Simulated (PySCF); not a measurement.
**Two runs on CH$_{5}$Cl$_{2}$Ga$_{2}$N**

System: CH$_{5}$Cl$_{2}$Ga$_{2}$N, SMILES C=[N][GaH-]1[Cl+][GaH2-][Cl+]1.
Method of the first run: TDDFT CAM-B3LYP/def2-SVPD, vertical, gas phase, core orbitals frozen in the response (PySCF 2.14.0).

The geometry comes from this level: PBE0-D3(BJ)/def2-SVP. Text and figures count atoms from 1; the logs count them from 0 in places.

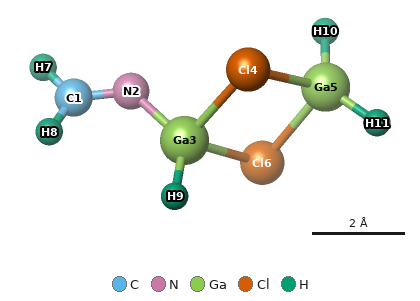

Fig. 1: The input geometry (ball-and-stick view, seen at a tilt; atoms are numbered from 1 in the order of the input). Sticks mark near contacts. Bond lengths as drawn: Cl–Ga 2.35 to 2.38 Å, C–H 1.11 Å, C–N 1.26 Å, Ga–H 1.55 to 1.56 Å and Ga–N 1.87 Å.

### The input, the first run
```
{"job": {"kind": "uv", "xc": "CAM-B3LYP", "basis": "def2-SVPD", "ip": true}, "charge": 0, "multiplicity": 1}
C      2.773162    -0.355855     0.063870
N      1.536044    -0.557428    -0.091798
Ga     0.297663     0.837014    -0.057264
Cl    -1.297441     0.102685     1.501630
Ga    -2.747981    -0.542056    -0.276105
Cl    -1.163775     0.322276    -1.829520
H      3.482323    -1.208160     0.039851
H      3.258275     0.631717     0.234786
H      0.448083     2.381951     0.061084
H     -2.665647    -2.088140    -0.382431
H     -3.918310     0.480413    -0.250828
```

The first line tells a small driver script what to run in PySCF; the rest is the geometry in Å.

Hardware: 1 CPU thread, shared host.

### Output (the first run)
```
coarse grid: 50128 points
cycle   1  E = -4865.3395157858  dE = -6.636e-01  |g| = 8.280e-01  |ddm| = 4.325e+00
cycle   2  E = -4865.2832503206  dE =  5.627e-02  |g| = 1.054e+00  |ddm| = 2.362e+00
cycle   3  E = -4865.4518700911  dE = -1.686e-01  |g| = 1.107e-01  |ddm| = 1.343e+00
cycle   4  E = -4865.4542352155  dE = -2.365e-03  |g| = 4.978e-02  |ddm| = 1.733e-01
cycle   5  E = -4865.4547316646  dE = -4.964e-04  |g| = 7.923e-03  |ddm| = 6.640e-02
cycle   6  E = -4865.4547505599  dE = -1.890e-05  |g| = 2.224e-03  |ddm| = 1.484e-02
cycle   7  E = -4865.4547520371  dE = -1.477e-06  |g| = 5.574e-04  |ddm| = 4.492e-03
final grid: 99136 points
cycle   8  E = -4865.4546047844  dE = -8.225e-08  |g| = 6.168e-04  |ddm| = 4.142e-03
cycle   9  E = -4865.4546047418  dE =  4.262e-08  |g| = 8.275e-04  |ddm| = 1.519e-03
cycle  10  E = -4865.4546048483  dE = -1.065e-07  |g| = 7.526e-05  |ddm| = 1.019e-03
cycle  11  E = -4865.4546048496  dE = -1.323e-09  |g| = 3.492e-05  |ddm| = 1.037e-04
cycle  12  E = -4865.4546048499  dE = -3.147e-10  |g| = 8.538e-06  |ddm| = 7.767e-05
converged SCF energy = -4865.4546048499

Static polarisability (au): isotropic 104.695, principal 90.058 94.659 129.367

Singlet excitations
state   eV       nm        f      main configurations
  1   3.8568    321.5   0.00022   H->L 0.49, H->L+2 0.48
  2   5.7128    217.0   0.00127   H->L 0.39, H->L+2 0.33, H->L+6 0.21
  3   5.9195    209.5   0.01299   H->L+1 0.58, H->L+4 0.30
  4   6.2438    198.6   0.09773   H->L+5 0.46, H->L+3 0.34, H->L+7 0.11
  5   6.6765    185.7   0.00007   H-1->L 0.79, H-1->L+2 0.12
  6   6.7543    183.6   0.01232   H->L+3 0.31, H->L+4 0.31, H->L+1 0.26
  7   7.0945    174.8   0.10743   H->L+5 0.26, H->L+3 0.23, H->L+4 0.23
  8   7.1827    172.6   0.01106   H-1->L+1 0.77
  9   7.2553    170.9   0.00086   H->L+6 0.68, H->L+2 0.14, H->L 0.09
 10   7.4377    166.7   0.00201   H-2->L 0.79

Triplet excitations (Tamm-Dancoff, eV): 3.2845 5.0375 5.5223 5.5397
Vertical ionisation energy (delta-SCF) = 8.9604 eV
Vertical electron affinity (delta-SCF) = -0.3872 eV
```

The second run used a changed input.

### The two runs side by side

| quantity | the first run | the second run |
| --- | --- | --- |
| outcome | converged | converged |
| total energy (hartree) | −4865.454605 | −4864.429032 |
| HOMO (eV) | −8.24 | −9.55 |
| LUMO (eV) | −0.23 | 0.91 |
| dipole moment (D) | 1.11 | 1.14 |
| lowest excitation (eV) | 3.86 | 3.89 |
| SCF iterations | 12 | 13 |
| strongest computed line (eV) | 7.09 | 8.16 |
| basis functions | 210 | 210 |
| wall time (shared host) | 2.4 min | 1.9 min |

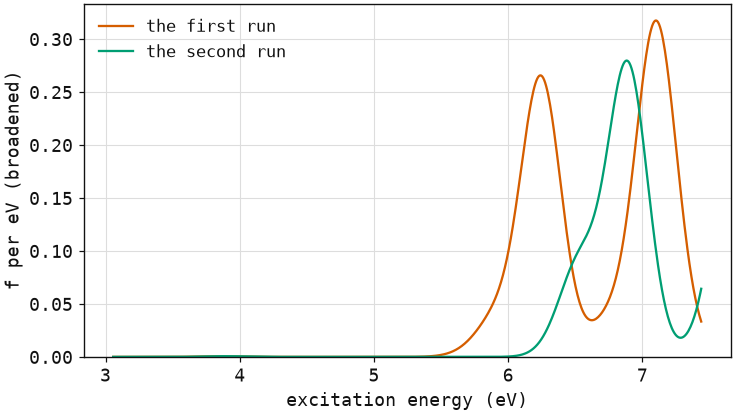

Fig. 2: Absorption of the two runs from their computed states, each broadened by a Gaussian of 0.35 eV full width; the range ends where the shorter list of states ends.

Which change of the input explains these differences?

The change (lines with − go, lines with + come):
```diff
-"xc": "CAM-B3LYP"
+"xc": "LC-wPBE"
```

The total energies belong to different methods, so their difference says nothing on which is more stable or more accurate. The HOMO goes from −8.24 to −9.55 eV. The LUMO goes from −0.23 to 0.91 eV. The dipole moment goes from 1.11 to 1.14 D. The lowest excitation goes from 3.86 to 3.89 eV. The strongest computed line goes from 7.09 to 8.16 eV (the strongest in each run, whichever transition that is). The functional changes from CAM-B3LYP to LC-wPBE. The SCF takes 13 iterations against 12.

### Output (the second run)
```
coarse grid: 50128 points
cycle   1  E = -4864.2973252767  dE = -6.851e-01  |g| = 8.670e-01  |ddm| = 4.193e+00
cycle   2  E = -4864.3050696950  dE = -7.744e-03  |g| = 9.503e-01  |ddm| = 2.097e+00
cycle   3  E = -4864.4275879280  dE = -1.225e-01  |g| = 6.435e-02  |ddm| = 1.087e+00
cycle   4  E = -4864.4286976033  dE = -1.110e-03  |g| = 4.476e-02  |ddm| = 1.521e-01
cycle   5  E = -4864.4291456332  dE = -4.480e-04  |g| = 1.154e-02  |ddm| = 7.271e-02
cycle   6  E = -4864.4291875863  dE = -4.195e-05  |g| = 3.011e-03  |ddm| = 2.083e-02
cycle   7  E = -4864.4291912010  dE = -3.615e-06  |g| = 6.703e-04  |ddm| = 8.004e-03
final grid: 99136 points
cycle   8  E = -4864.4290315231  dE = -3.923e-07  |g| = 6.538e-04  |ddm| = 5.900e-03
cycle   9  E = -4864.4290315506  dE = -2.744e-08  |g| = 7.767e-04  |ddm| = 2.257e-03
cycle  10  E = -4864.4290316552  dE = -1.047e-07  |g| = 7.492e-05  |ddm| = 8.736e-04
cycle  11  E = -4864.4290316606  dE = -5.313e-09  |g| = 5.434e-05  |ddm| = 3.089e-04
cycle  12  E = -4864.4290316616  dE = -1.061e-09  |g| = 1.359e-05  |ddm| = 1.318e-04
cycle  13  E = -4864.4290316617  dE = -4.184e-11  |g| = 3.540e-06  |ddm| = 1.912e-05
converged SCF energy = -4864.4290316617

Static polarisability (au): isotropic 101.441, principal 88.068 91.196 125.061

Singlet excitations
state   eV       nm        f      main configurations
  1   3.8923    318.5   0.00024   H->L+3 0.58, H->L 0.38
  2   6.4014    193.7   0.00290   H->L 0.38, H->L+6 0.30, H->L+3 0.17
  3   6.5373    189.7   0.03050   H->L+1 0.32, H->L+4 0.24, H->L+2 0.18
  4   6.8894    180.0   0.10224   H->L+5 0.48, H->L+7 0.15, H->L+1 0.11
  5   7.1302    173.9   0.00003   H-1->L 0.69, H-1->L+3 0.13
  6   7.5815    163.5   0.02415   H-1->L+1 0.58, H-1->L+4 0.11, H-1->L+8 0.10
  7   7.7913    159.1   0.14533   H->L+2 0.30, H->L+4 0.25, H->L+9 0.17
  8   7.9598    155.8   0.05433   H-2->L 0.27, H->L+1 0.14, H->L+4 0.13
  9   7.9686    155.6   0.01015   H-2->L 0.50
 10   8.1649    151.9   0.25306   H-3->L 0.51, H-3->L+3 0.09

Triplet excitations (Tamm-Dancoff, eV): 3.2599 4.9484 6.0141 6.1482
Vertical ionisation energy (delta-SCF) = 9.0163 eV
```

For both runs: Spin–orbit coupling is left out, which matters for the heavy atoms.
